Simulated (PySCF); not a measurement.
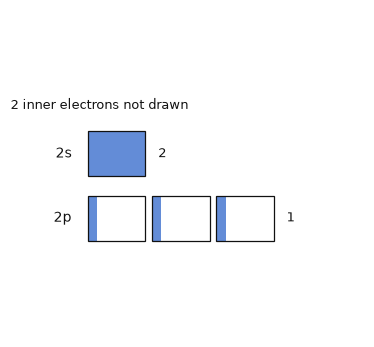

*The outer shells of the nominal configuration: a box for each of the 2l + 1 orbitals, shaded by the share of the shell that is filled, with the electron count at the right.*

**Atomic calculation for B**

B, configuration 1s2 2s2 2p1, multiplicity 2. Computed at this level: unrestricted wB97M-V, dyall-av3z, spin-free X2C-1e, Gaussian nucleus (PySCF).

## Input
```python
from pyscf import gto, scf, dft, mp, cc
import basis_set_exchange as bse
mol = gto.M(atom="B 0 0 0", charge=0, spin=1, symmetry="D2h",
            basis=gto.basis.parse(bse.get_basis("dyall-av3z", elements=["B"], fmt="nwchem")),
            nucmod="G")
mf = dft.UKS(mol, xc="WB97M_V").sfx2c1e()
mf.irrep_nelec = {'Ag': (2, 2), 'B2u': (1, 0)}
mf.kernel()
```

The script is an equivalent of what the driver set up; the driver started from orbitals of its own, so the log can be shorter than this script's would be, and it computed the properties (radii, ⟨L²⟩, response) afterwards. It held the occupations shell by shell, which the script's counts by irreducible representation don't always enforce.

Hardware: 1 CPU thread, shared host.

## Log (extracts)
```
damping factor = 0
level_shift factor = 0
DIIS = <class 'pyscf.scf.diis.CDIIS'>
diis_start_cycle = 1
diis_space = 10
diis_damp = 0
SCF conv_tol = 1e-09
SCF conv_tol_grad = None
number electrons alpha = 3  beta = 2
XC functionals = WB97M_V
    N. Mardirossian and M. Head-Gordon.,  J. Chem. Phys. 144, 214110 (2016)
NLC functional = WB97M_V
cycle= 1 E= -24.6578398110727  delta_E= -0.00238  |g|= 0.00975  |ddm|= 0.0882
cycle= 2 E= -24.657933440576  delta_E= -9.36e-05  |g|= 0.00236  |ddm|= 0.012
cycle= 3 E= -24.6579447389684  delta_E= -1.13e-05  |g|= 0.000713  |ddm|= 0.00492
cycle= 4 E= -24.6579462464803  delta_E= -1.51e-06  |g|= 0.000212  |ddm|= 0.00189
cycle= 5 E= -24.6579463733594  delta_E= -1.27e-07  |g|= 2.9e-05  |ddm|= 0.000693
cycle= 6 E= -24.6579463751894  delta_E= -1.83e-09  |g|= 2.97e-06  |ddm|= 8.27e-05
cycle= 7 E= -24.6579463752075  delta_E= -1.81e-11  |g|= 2.3e-07  |ddm|= 7.96e-06
converged SCF energy = -24.6579463752075  <S^2> = 0.75098071  2S+1 = 2.0009805
```

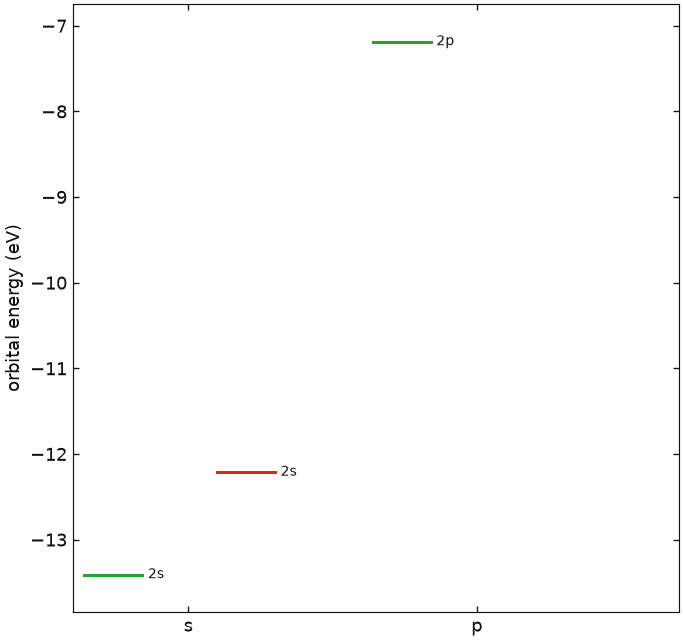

*Orbital energies of the mean field, from the top down to −13.4 eV, by angular momentum, α spin at the left of each column and β at the right; ×n counts the orbitals under one label.*

The highest filled orbital is 2p α at −7.19 eV, the lowest empty one p α at −0.515 eV.

## Summary

```
      quantity                    value
       outcome                converged
  total energy       −24.657946 hartree
          ⟨S²⟩                    0.751
          ⟨L²⟩                     2.00
SCF iterations                        7
      CPU time  1.6 s (integrals apart)
```
